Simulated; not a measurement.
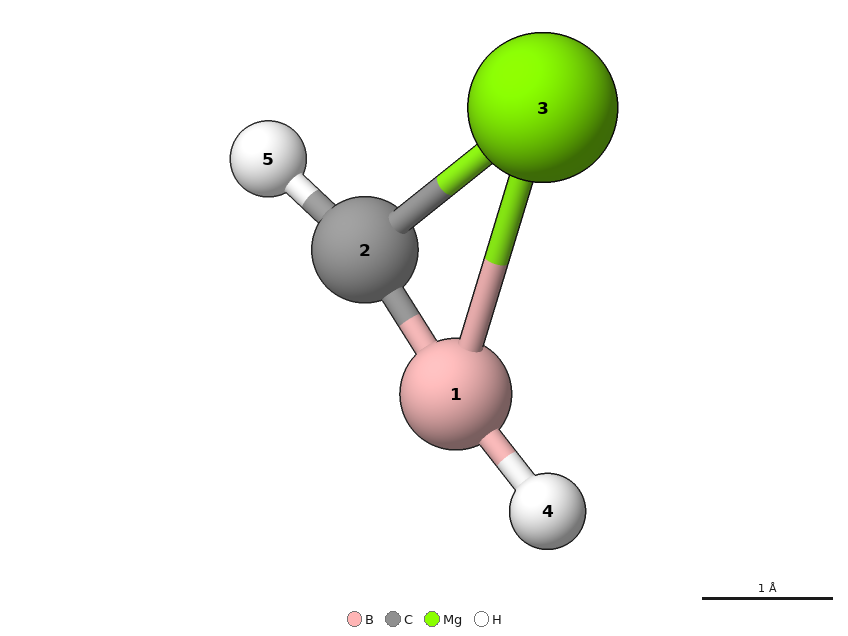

Orthographic view with a scale bar. State: neutral, doublet. Computed geometry: PBE0-D4/def2-TZVP optimisation. No frequency run is at hand to confirm it as a minimum.

Give an XYZ file in the frame of the picture: x to the right, y up, z towards the viewer, origin at the mean of the atomic positions.

```xyz
5
CH2BMg
B    0.15  -0.85  -0.12
C   -0.55   0.27  -0.30
Mg   0.83   1.37   0.92
H    0.87  -1.76   0.11
H   -1.30   0.97  -0.61
```

A run of the PBE0-D4/def2-TZVP relaxation behind this (5 atoms in its input) took 22 s (wall time) on 2 threads of Arm Neoverse V2. The host was shared, and the program was a development build.
